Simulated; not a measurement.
**AlGeH$_{5}$ClO$_{2}$F: geometry relaxation (part 1 of 2)**

- system: AlGeH$_{5}$ClO$_{2}$F
- method: RKS B3LYP/def2-SVP

The input holds or restrains some coordinates. It belongs to a series of runs on one base structure; here: pulled along the bonds that form and break, towards end A.

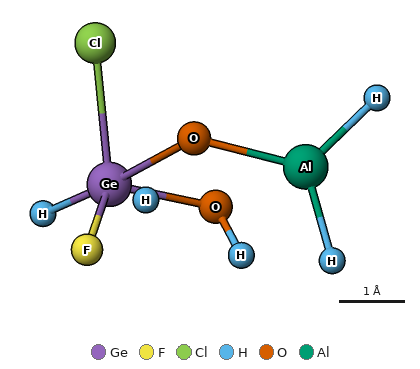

The structure as given in the input (ball-and-stick view, seen at a tilt). Sticks mark near contacts. Bond lengths as drawn: Al–H 1.56 Å, Al–O 1.78 Å, Cl–Ge 2.22 Å, F–Ge 2.03 Å, Ge–H 1.55 Å, Ge–O 1.77 to 2.07 Å and H–O 1.01 Å.

## Summary

- outcome: converged under the restraints of the input
- total energy: −82518.2349 eV
- mean-field energy: −82518.2349 eV
- largest force (length of the vector) at the end, held atoms and coordinates included: 0.967 eV/Å
- hardware: 4 threads of Arm Neoverse V2, 24 GiB of memory available, shared host
- wall time: 46 s (CPU time 2.9 min)
- peak memory: 0.39 GiB

## Input file
```yaml
crystal:
  periodic: [false, false, false]
  atoms:
    - { symbol: Ge, position_ang: [0.0, 0.0, 0.0] }
    - { symbol: F, position_ang: [0.0, 0.0, 2.03] }
    - { symbol: Cl, position_ang: [2.0935, 0.0, -0.7393] }
    - { symbol: H, position_ang: [-0.73, 1.2648, -0.5162] }
    - { symbol: O, position_ang: [-0.8337, -1.4443, -0.5894] }
    - { symbol: H, position_ang: [-1.2883, -1.91, 0.183] }
    - { symbol: O, position_ang: [1.0804, -1.6406, 0.6527] }
    - { symbol: Al, position_ang: [0.4764, -3.3147, 0.6824] }
    - { symbol: H, position_ang: [1.0732, -4.3766, -0.2922] }
    - { symbol: H, position_ang: [-0.6497, -3.7201, 1.683] }
    - { symbol: H, position_ang: [0.6544, -0.9938, 1.7453] }
basis:
  gaussian: { orbitals: def2-SVP }
hamiltonian:
  xc: b3lyp
relax:
  f_tol: 0.15
  max_steps: 25
  restrain:
    - { distance: [0, 6], at: 2.97, k: 30.0 }
    - { distance: [10, 1], at: 2.12, k: 30.0 }
    - { distance: [0, 1], at: 1.68, k: 30.0 }
    - { distance: [10, 6], at: 1.01, k: 30.0 }
```

Run as:
```bash
dft run input.yaml --threads 4 --pin off --max-ram 5120MiB --backend cpu --events-out ev --progress --plain --runs-dir out
```

## Output
```
The last accepted step is kept in [file] (removed where the run ends without a failure and the disk answers)
Engine: dft, aarch64-unknown-linux-gnu
Functional definition: B3LYP
  parameter a0 = 0.2
  parameter ax = 0.72
  parameter ac = 0.81
  exchange = (1 - a0 - ax)*slater_x + ax*b88_x + a0*exact_x
  correlation = (1 - ac)*vwn_rpa_c + ac*lyp_c
1369 factors; integrals over basis functions are off by at most 2.9e-4 eV
mean field evaluation 1: about -82503.2680 eV, gradient 7.9e1 eV
mean field evaluation 2: about -82417.0559 eV, gradient 1.9e2 eV
mean field evaluation 4: about -82513.8900 eV, gradient 1.5e1 eV
mean field evaluation 8: about -82514.3513 eV, gradient 7.4e-2 eV
mean field evaluation 16: about -82514.3740 eV, gradient 7.2e-5 eV
mean field -82514.37403053 eV, -3032.3473153704 hartree, gradient 2.9e-5 eV, S^2 0.000000; 0 other end points of the search recorded, 0 dependent functions left out
the calculation of the forces begins
reference -82514.37431807 eV, -3032.3473259375 hartree; 46, 46 occupied and 89, 89 virtual orbitals, 1369 factors
relax step   1: F+E_penalty+E_count = -82514.37403053 eV  Δ(F+E_penalty+E_count) = +0.000e0 eV  max|allowed force component| = 5.792e0 eV/Å  E_restraint = 27.66985679 eV  max|allowed force component, restraints' pulls added| = 2.784e1 eV/Å  Δτ_max = 0.0000 Å  (31 SCF iters, accepted)
  distance Ge 0 - O 6 = 2.0700 Å
  distance H 10 - F 1 = 1.2235 Å
  distance Ge 0 - F 1 = 2.0300 Å
  distance H 10 - O 6 = 1.3393 Å
these checks for a lower state are left out or cut short: starts, cluster_reference, orbital_swaps, neighbouring_geometries, increment
1369 factors; integrals over basis functions are off by at most 4.9e-4 eV
mean field -82515.53153986 eV, -3032.3898530539 hartree, gradient 1.5e-5 eV, S^2 0.000000; 0 other end points of the search recorded, 0 dependent functions left out
[... from here on the field's lines of each further geometry are left out, up to the last ...]
relax step   2: F+E_penalty+E_count = -82515.53153986 eV  Δ(F+E_penalty+E_count) = -1.158e0 eV  max|allowed force component| = 5.183e0 eV/Å  E_restraint = 13.10485063 eV  max|allowed force component, restraints' pulls added| = 2.034e1 eV/Å  Δτ_max = 0.1947 Å  (36 SCF iters, accepted)
relax step   3: F+E_penalty+E_count = -82516.36871828 eV  Δ(F+E_penalty+E_count) = -8.372e-1 eV  max|allowed force component| = 3.962e0 eV/Å  E_restraint = 4.09230193 eV  max|allowed force component, restraints' pulls added| = 8.551e0 eV/Å  Δτ_max = 0.1947 Å  (36 SCF iters, accepted)
relax step   4: F+E_penalty+E_count = -82516.91604443 eV  Δ(F+E_penalty+E_count) = -5.473e-1 eV  max|allowed force component| = 3.077e0 eV/Å  E_restraint = 0.56006625 eV  max|allowed force component, restraints' pulls added| = 4.351e0 eV/Å  Δτ_max = 0.1948 Å  (30 SCF iters, accepted)
relax step   5: F+E_penalty+E_count = -82517.55955567 eV  Δ(F+E_penalty+E_count) = -6.435e-1 eV  max|allowed force component| = 1.602e0 eV/Å  E_restraint = 0.04003864 eV  max|allowed force component, restraints' pulls added| = 8.300e-1 eV/Å  Δτ_max = 0.1977 Å  (30 SCF iters, accepted)
relax step   6: F+E_penalty+E_count = -82517.81754644 eV  Δ(F+E_penalty+E_count) = -2.580e-1 eV  max|allowed force component| = 1.482e0 eV/Å  E_restraint = 0.05181085 eV  max|allowed force component, restraints' pulls added| = 1.482e0 eV/Å  Δτ_max = 0.1947 Å  (30 SCF iters, accepted)
relax step   7: F+E_penalty+E_count = -82518.01364132 eV  Δ(F+E_penalty+E_count) = -1.961e-1 eV  max|allowed force component| = 1.797e0 eV/Å  E_restraint = 0.05083464 eV  max|allowed force component, restraints' pulls added| = 1.797e0 eV/Å  Δτ_max = 0.1925 Å  (29 SCF iters, accepted)
relax step   8: F+E_penalty+E_count = -82518.09672514 eV  Δ(F+E_penalty+E_count) = -8.308e-2 eV  max|allowed force component| = 2.068e0 eV/Å  E_restraint = 0.02824559 eV  max|allowed force component, restraints' pulls added| = 2.068e0 eV/Å  Δτ_max = 0.1676 Å  (30 SCF iters, accepted)
relax step   9: F+E_penalty+E_count = -82518.18806477 eV  Δ(F+E_penalty+E_count) = -9.134e-2 eV  max|allowed force component| = 9.480e-1 eV/Å  E_restraint = 0.02534385 eV  max|allowed force component, restraints' pulls added| = 7.192e-1 eV/Å  Δτ_max = 0.1411 Å  (29 SCF iters, accepted)
relax step  10: F+E_penalty+E_count = -82518.20929791 eV  Δ(F+E_penalty+E_count) = -2.123e-2 eV  max|allowed force component| = 9.267e-1 eV/Å  E_restraint = 0.02381726 eV  max|allowed force component, restraints' pulls added| = 3.435e-1 eV/Å  Δτ_max = 0.2000 Å  (29 SCF iters, accepted)
relax step  11: F+E_penalty+E_count = -82518.18691217 eV  Δ(F+E_penalty+E_count) = +2.239e-2 eV  max|allowed force component| = 7.897e-1 eV/Å  E_restraint = 0.02613745 eV  max|allowed force component, restraints' pulls added| = 7.897e-1 eV/Å  Δτ_max = 0.1999 Å  (29 SCF iters, rejected (line search))
relax step  12: F+E_penalty+E_count = -82518.23196709 eV  Δ(F+E_penalty+E_count) = -2.267e-2 eV  max|allowed force component| = 8.164e-1 eV/Å  E_restraint = 0.02648521 eV  max|allowed force component, restraints' pulls added| = 1.539e-1 eV/Å  Δτ_max = 0.0976 Å  (30 SCF iters, accepted)
the calculation of the forces begins
reference -82518.23491431 eV, -3032.4892002324 hartree; 46, 46 occupied and 89, 89 virtual orbitals, 1370 factors
relax step  13: F+E_penalty+E_count = -82518.23462544 eV  Δ(F+E_penalty+E_count) = -2.658e-3 eV  max|allowed force component| = 7.947e-1 eV/Å  E_restraint = 0.02645613 eV  max|allowed force component, restraints' pulls added| = 6.916e-2 eV/Å  Δτ_max = 0.0338 Å  (30 SCF iters, accepted)
```

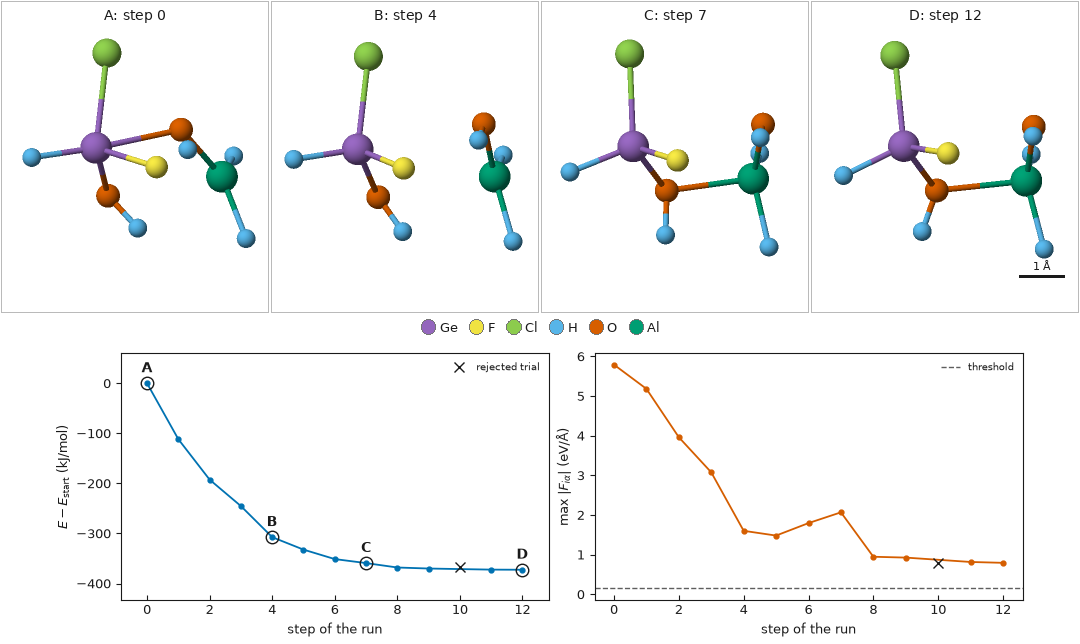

Frames of the restrained relaxation (ball-and-stick view, seen at a tilt) above the curves, on which the letters mark them (the first geometry is step 0 here and step 1 in the log).

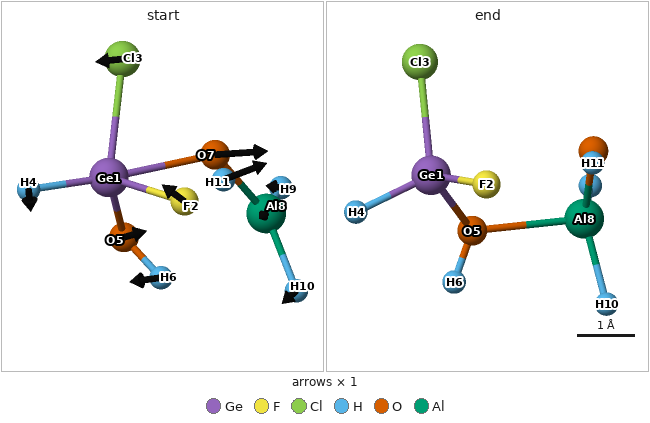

Before (left) and after (right) the restrained relaxation, at one scale (ball-and-stick view, seen at a tilt). The black arrows give the displacements, at true length. Over 12 geometry steps the energy falls by 372.5 kJ/mol. The largest force component goes from 5.8 to 0.79 eV/Å. The line search rejected the trial step at point 10 (counted from 0) and went back. The largest move after the best rigid fit is that of O7, 0.99 Å. Largest moves by element: O 0.99 Å, H 0.84 Å, F 0.52 Å, Cl 0.50 Å, Al 0.20 Å, Ge 0.06 Å. Distances before and after: Ge1–O7 2.070 → 2.965 Å, O5–Al8 2.614 → 2.043 Å, O7–H11 1.339 → 0.981 Å, Ge1–F2 2.030 → 1.709 Å. New bonds form: O7–H11 (1.34 → 0.98 Å). Bonds break: Ge1–O7 (2.07 → 2.96 Å). Among the angles that change: O7–Al8–H9 120.0° → 113.6°, Ge1–O5–H6 109.5° → 114.4°, Cl3–Ge1–H4 109.5° → 112.8°. (Atoms are counted from 1 in the order of the input.)

```
  distance Ge 0 - O 6 = 2.9649 Å
  distance H 10 - F 1 = 2.1270 Å
  distance Ge 0 - F 1 = 1.7094 Å
  distance H 10 - O 6 = 0.9813 Å
1370 factors; integrals over basis functions are off by at most 8.1e-4 eV
mean field -82518.23462544 eV, -3032.4891896166 hartree, gradient 9.8e-6 eV, S^2 0.000000; 1 other end points of the search recorded, 0 dependent functions left out
the calculation of the forces begins
reference -82518.23491431 eV, -3032.4892002324 hartree; 46, 46 occupied and 89, 89 virtual orbitals, 1370 factors
Total energy: -82518.23491431 eV, -3032.4892002324 hartree
Atom 0 at     0.019134     0.057556    -0.011151 Å, force     0.046525    -0.219616    -0.763824 eV/Å
Atom 1 at     0.183942     0.299479     1.673035 Å, force    -0.029448     0.285651     0.794668 eV/Å
Atom 2 at     1.849738     0.337862    -1.049073 Å, force    -0.011431     0.001066     0.003185 eV/Å
Atom 3 at    -1.085698     0.998544    -0.494190 Å, force    -0.005729    -0.005189    -0.003832 eV/Å
Atom 4 at    -0.597970    -1.638110    -0.290653 Å, force    -0.065675    -0.028187     0.056600 eV/Å
Atom 5 at    -1.566468    -1.711764    -0.327097 Å, force     0.028094     0.011029    -0.043257 eV/Å
Atom 6 at     1.479570    -2.084845     1.426845 Å, force    -0.259637     0.634843     0.519926 eV/Å
Atom 7 at     0.331875    -3.173115     0.684674 Å, force     0.030649     0.010316     0.069160 eV/Å
Atom 8 at     0.964219    -4.085864    -0.444115 Å, force    -0.006943     0.005881    -0.017972 eV/Å
Atom 9 at    -0.952153    -3.659745     1.510167 Å, force     0.004461     0.014238    -0.015777 eV/Å
Atom 10 at     1.250010    -1.475298     2.160858 Å, force     0.269134    -0.710032    -0.598875 eV/Å
Dipole moment:    -0.770614     0.832309    -0.350259 e Å
```

## Trajectory as extended XYZ (Å, eV, eV/Å), 13 frames, from step=1 to step=13
```
11
Properties=species:S:1:pos:R:3:forces:R:3 step=1 energy=-82514.37403
Ge    0.0000    0.0000    0.0000    2.7273  -1.1096  -0.1388
F     0.0000    0.0000    2.0300   -0.1784   0.1436  -1.2477
Cl    2.0935    0.0000   -0.7393   -0.0149   2.4812  -1.3997
H    -0.7300    1.2648   -0.5162    0.0104  -0.0685   0.6045
O    -0.8337   -1.4443   -0.5894   -3.4772  -1.1805   0.1130
H    -1.2883   -1.9100    0.1830    0.2302   1.0770  -1.4229
O     1.0804   -1.6406    0.6527   -0.9809  -1.0643   5.7920
Al    0.4764   -3.3147    0.6824    0.7765   1.0155  -0.7143
H     1.0732   -4.3766   -0.2922    0.1887  -0.1376  -0.1112
H    -0.6497   -3.7201    1.6830   -0.4011   0.0656   0.2700
H     0.6544   -0.9938    1.7453    1.1195  -1.2224  -1.7449
```
